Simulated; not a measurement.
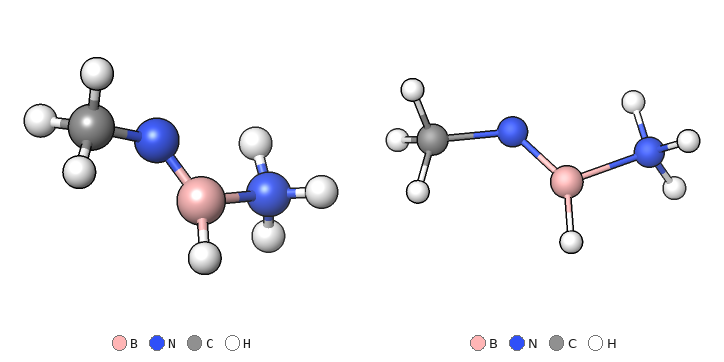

The same structure drawn twice, from different directions.

The computed structure is the end point of a PBE0-D4/def2-TZVP optimisation.

### Count the atoms of each element.

CH7BN2, 11 atoms: 1 carbon, 7 hydrogen, 1 boron and 2 nitrogen.

### Give the symmetry (Schoenflies symbol).

Cs.

Time and hardware: a run of the PBE0-D4/def2-TZVP calculation behind this (11 atoms in its input) took 18 s on 4 threads of Arm Neoverse V1. The host was shared with other jobs. The program was a development build.
